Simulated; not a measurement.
# Layer-resolved density of states of Rh(221)

The density of states of Rh(221), projected onto the atoms of each layer (PBE-D3(BJ), 22 × 8 k-points in the plane). Symbols along the top name the layers, the dashed line is the Fermi level. The brightest or darkest 1 % of values share one colour.

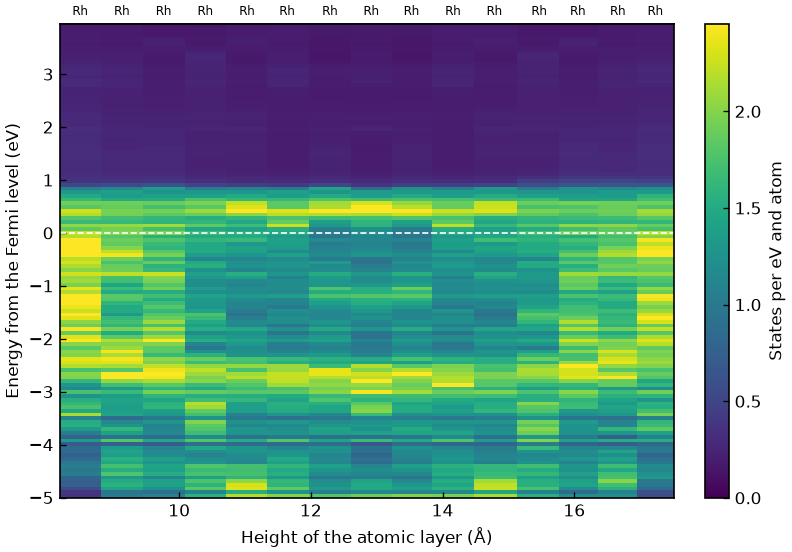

Within 1 eV of the Fermi level the lowest layer holds 1.95 states per eV and atom, the topmost 1.83 and the middle one 1.33. Near the lower face the layers keep the bulk's spacing, near the upper one they are relaxed.

Unless a measurement is named, the values are calculated.

Measured cost: 7.3 min on 4 threads of Arm Neoverse V1, shared host (SCF and DOS, PBE-D3(BJ), Rh, 15 atoms, k-mesh 22×8×1, cutoff 420 eV).
